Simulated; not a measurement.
## Run report: SnH2F, geometry relaxation

The run: geometry relaxation of SnH2F, multiplicity 2. Method and program: wB97X-V/def2-SVP, UKS, core potentials def2-SVP.

Figures and captions count atoms from 1; the log counts them from 0 in places.

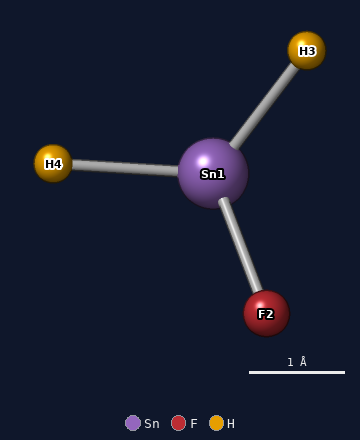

The structure as given in the input (ball-and-stick view, seen at a tilt; atoms are numbered from 1 in the order of the input). Sticks mark near contacts. Bond lengths as drawn: F–Sn 1.92 Å and H–Sn 1.69 to 1.70 Å.

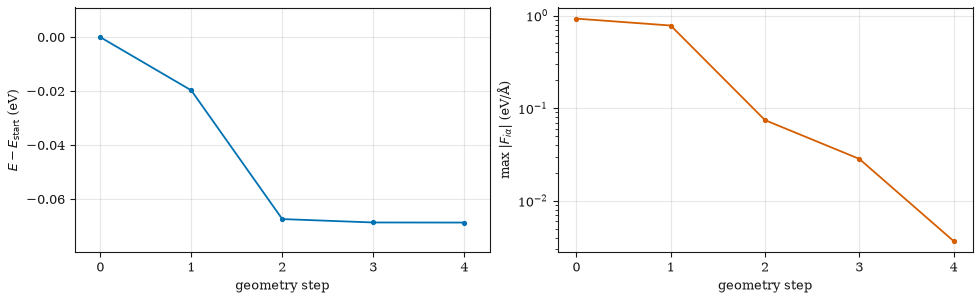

Progress of the relaxation, step by step (the first geometry is step 0 here and step 1 in the log).

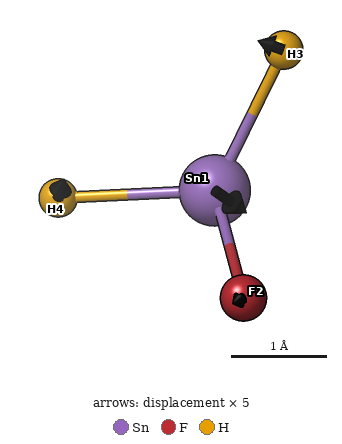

The starting structure with the displacements as black arrows, magnified 5 times (ball-and-stick view, seen at a tilt). The two geometries are laid on each other by the best rigid fit. After 4 geometry steps the energy has fallen by 0.069 eV. Largest force component: 0.93 eV/Å at the start, 0.0037 eV/Å at the end. The atom that moves furthest after the best rigid fit is Sn1 (0.10 Å). By element the largest moves are Sn 0.10 Å, H 0.06 Å, F 0.03 Å. Distances before and after: Sn1–H4 1.692 → 1.727 Å, Sn1–H3 1.701 → 1.727 Å, Sn1–F2 1.922 → 1.947 Å. Among the angles that change: H3–Sn1–H4 120.8° → 112.5°, F2–Sn1–H4 107.5° → 104.0°. (Atoms are counted from 1 in the order of the input.)

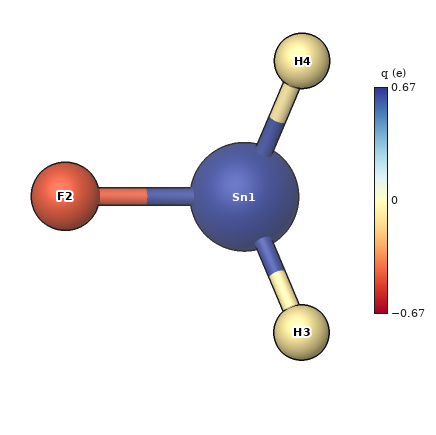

Mulliken charges, as the colour of each atom (ball-and-stick view, seen on its broad side; atoms are numbered from 1 in the order of the input). By element: Sn +0.63, F −0.45 and H −0.09 e.

The input that produced these results follows, with the program's output.

Input
```yaml
crystal:
  periodic: [false, false, false]
  atoms:
    - {symbol: Sn, position_ang: [0.302300, 0.255900, 0.283700]}
    - {symbol: F, position_ang: [1.409100, -1.315100, 0.302100]}
    - {symbol: H, position_ang: [1.096100, 1.317100, -0.782100]}
    - {symbol: H, position_ang: [0.017500, 0.696700, 1.891900]}
basis:
  gaussian:
    orbitals: def2-SVP
total_charge: 0
magnetization:
  spin_polarized: true
  initial_magnetization: 1
hamiltonian:
  xc: {name: wB97X-V}
relax: {}
```

Command:
```bash
dft run in.yaml --threads 1 --pin off --max-ram 3480MiB --events-out events.jsonl --progress --plain --runs-dir runs
```

Log
```
The last accepted step is kept in runs//last_step.txt (removed where the run ends without a failure and the disk answers)
Functional definition: wB97X-V
  name "wB97X-V"
  parameter omega = 0.3/bohr
  parameter cx = 0.167
  parameter cx1 = 0.603
  parameter cx2 = 1.194
  parameter css0 = 0.556
  parameter css1 = -0.257
  parameter cos0 = 1.219
  parameter cos1 = -1.850
  parameter b = 6.0
  parameter c = 0.01
  exchange = spin_sum(e_x_unif_sr(omega)*poly(b97_u_x, 1 - cx, cx1, cx2)) + cx*exact_x_sr(omega) + exact_x_lr(omega)
  correlation = spin_sum(e_c_pw_same_spin*poly(b97_u_same, css0, css1))
      + integral(e_c_pw_opposite_spin*poly(b97_u_opposite, cos0, cos1)) + vv10(b, c)
622 factors; integrals over basis functions are off by at most 3.2e-4 eV
172 factors; integrals over basis functions are off by at most 9.1e-7 eV
mean field evaluation 1: about -8573.9180 eV, gradient 2.4e1 eV
mean field evaluation 2: about -8572.6953 eV, gradient 3.4e1 eV
mean field evaluation 4: about -8576.1944 eV, gradient 4.5e-1 eV
mean field evaluation 8: about -8576.2114 eV, gradient 2.7e-2 eV
mean field evaluation 16: about -8576.2114 eV, gradient 2.7e-5 eV
mean field -8576.21142150 eV, -315.1699565754 hartree, gradient 2.7e-5 eV, S^2 0.751997; 0 other end points of the search recorded, 0 dependent functions left out
the calculation of the forces begins
reference -8576.21142086 eV, -315.1699565517 hartree; 17, 16 occupied and 33, 34 virtual orbitals, 622 factors
relax step   1: F+E_penalty+E_count = -8576.21142150 eV  Δ(F+E_penalty+E_count) = +0.000e0 eV  max|allowed force component| = 9.277e-1 eV/Å  Δτ_max = 0.0000 Å  (28 SCF iters, accepted)
these checks for a lower state are left out or cut short: starts, cluster_reference, orbital_swaps, neighbouring_geometries, increment
622 factors; integrals over basis functions are off by at most 3.6e-4 eV
172 factors; integrals over basis functions are off by at most 1.0e-6 eV
mean field -8576.23111990 eV, -315.1706804780 hartree, gradient 2.7e-5 eV, S^2 0.753703; 0 other end points of the search recorded, 0 dependent functions left out
the calculation of the forces begins
reference -8576.23111894 eV, -315.1706804427 hartree; 17, 16 occupied and 33, 34 virtual orbitals, 622 factors
relax step   2: F+E_penalty+E_count = -8576.23111990 eV  Δ(F+E_penalty+E_count) = -1.970e-2 eV  max|allowed force component| = 7.813e-1 eV/Å  Δτ_max = 0.1884 Å  (32 SCF iters, accepted)
these checks for a lower state are left out or cut short: starts, cluster_reference, orbital_swaps, neighbouring_geometries, increment
622 factors; integrals over basis functions are off by at most 3.4e-4 eV
172 factors; integrals over basis functions are off by at most 1.0e-6 eV
mean field -8576.27879566 eV, -315.1724325298 hartree, gradient 1.1e-5 eV, S^2 0.752824; 0 other end points of the search recorded, 0 dependent functions left out
the calculation of the forces begins
reference -8576.27879484 eV, -315.1724325000 hartree; 17, 16 occupied and 33, 34 virtual orbitals, 622 factors
relax step   3: F+E_penalty+E_count = -8576.27879566 eV  Δ(F+E_penalty+E_count) = -4.768e-2 eV  max|allowed force component| = 7.441e-2 eV/Å  Δτ_max = 0.0975 Å  (33 SCF iters, accepted)
these checks for a lower state are left out or cut short: starts, cluster_reference, orbital_swaps, neighbouring_geometries, increment
622 factors; integrals over basis functions are off by at most 3.3e-4 eV
172 factors; integrals over basis functions are off by at most 1.0e-6 eV
mean field evaluation 32: about -8576.2678 eV, gradient 4.5e-1 eV
mean field -8576.28005393 eV, -315.1724787707 hartree, gradient 1.3e-5 eV, S^2 0.752785; 0 other end points of the search recorded, 0 dependent functions left out
the calculation of the forces begins
reference -8576.28005311 eV, -315.1724787405 hartree; 17, 16 occupied and 33, 34 virtual orbitals, 622 factors
relax step   4: F+E_penalty+E_count = -8576.28005393 eV  Δ(F+E_penalty+E_count) = -1.258e-3 eV  max|allowed force component| = 2.840e-2 eV/Å  Δτ_max = 0.0155 Å  (34 SCF iters, accepted)
these checks for a lower state are left out or cut short: starts, cluster_reference, orbital_swaps, neighbouring_geometries, increment
622 factors; integrals over basis functions are off by at most 3.3e-4 eV
172 factors; integrals over basis functions are off by at most 1.0e-6 eV
mean field -8576.28008572 eV, -315.1724799387 hartree, gradient 4.3e-5 eV, S^2 0.752802; 0 other end points of the search recorded, 0 dependent functions left out
the calculation of the forces begins
reference -8576.28008489 eV, -315.1724799084 hartree; 17, 16 occupied and 33, 34 virtual orbitals, 622 factors
relax step   5: F+E_penalty+E_count = -8576.28008572 eV  Δ(F+E_penalty+E_count) = -3.178e-5 eV  max|allowed force component| = 3.681e-3 eV/Å  Δτ_max = 0.0011 Å  (23 SCF iters, accepted)
622 factors; integrals over basis functions are off by at most 3.3e-4 eV
172 factors; integrals over basis functions are off by at most 1.0e-6 eV
mean field -8576.28008572 eV, -315.1724799387 hartree, gradient 4.3e-5 eV, S^2 0.752802; 1 other end points of the search recorded, 0 dependent functions left out
the calculation of the forces begins
reference -8576.28008489 eV, -315.1724799084 hartree; 17, 16 occupied and 33, 34 virtual orbitals, 622 factors
Total energy: -8576.28008489 eV, -315.1724799084 hartree
Atom 0 at     0.231446     0.210804     0.228739 Å, force     0.002087    -0.003681    -0.000316 eV/Å
Atom 1 at     1.421870    -1.326169     0.328511 Å, force    -0.001975     0.001825    -0.000173 eV/Å
Atom 2 at     1.102507     1.350517    -0.732565 Å, force     0.000043     0.001095    -0.000204 eV/Å
Atom 3 at     0.069177     0.719448     1.870916 Å, force    -0.000154     0.000761     0.000692 eV/Å
Dipole moment:    -0.389231     0.407335    -0.055681 e Å
```

Trajectory as extended XYZ (Å, eV, eV/Å), 5 frames, from step=1 to step=5
```
4
Properties=species:S:1:pos:R:3:forces:R:3 step=1 energy=-8576.21142
Sn    0.3023    0.2559    0.2837   -0.9277  -0.0192  -0.5829
F     1.4091   -1.3151    0.3021    0.4521  -0.4474   0.1319
H     1.0961    1.3171   -0.7821    0.2697   0.2733   0.0318
H     0.0175    0.6967    1.8919    0.2058   0.1933   0.4192
4
Properties=species:S:1:pos:R:3:forces:R:3 step=2 energy=-8576.23112
Sn    0.1637    0.1725    0.1871    0.7813   0.2601   0.4304
F     1.4311   -1.3123    0.3443   -0.2685   0.0983  -0.1095
H     1.1145    1.3591   -0.6836   -0.2745  -0.2033  -0.0756
H     0.1157    0.7353    1.8479   -0.2383  -0.1551  -0.2452
4
Properties=species:S:1:pos:R:3:forces:R:3 step=3 energy=-8576.27880
Sn    0.2373    0.2165    0.2334    0.0126  -0.0329  -0.0043
F     1.4225   -1.3286    0.3259   -0.0353   0.0670   0.0084
H     1.1050    1.3505   -0.7463   -0.0190  -0.0303   0.0703
H     0.0602    0.7162    1.8826    0.0417  -0.0039  -0.0744
4
Properties=species:S:1:pos:R:3:forces:R:3 step=4 energy=-8576.28005
Sn    0.2315    0.2117    0.2292    0.0015  -0.0284  -0.0093
F     1.4220   -1.3258    0.3283   -0.0081   0.0085   0.0001
H     1.1023    1.3495   -0.7322    0.0076   0.0132  -0.0083
H     0.0692    0.7191    1.8703   -0.0011   0.0067   0.0174
4
Properties=species:S:1:pos:R:3:forces:R:3 step=5 energy=-8576.28009
Sn    0.2314    0.2108    0.2287    0.0021  -0.0037  -0.0003
F     1.4219   -1.3262    0.3285   -0.0020   0.0018  -0.0002
H     1.1025    1.3505   -0.7326    0.0000   0.0011  -0.0002
H     0.0692    0.7194    1.8709   -0.0002   0.0008   0.0007
```

Results in brief

| quantity | value |
| --- | --- |
| outcome | converged |
| total energy | −315.172480 hartree |
| basis functions | 50 |
| largest force | 0.004 eV/Å |
| ⟨S²⟩ | 0.753 |
| SCF solution under orbital rotations | stable |
| dipole moment | 2.72 D |
| hardware | 1 thread of Intel Xeon (Sapphire Rapids), 32 GiB of memory available, shared host |
| wall time | 27 s |
| peak memory | 0.22 GiB |
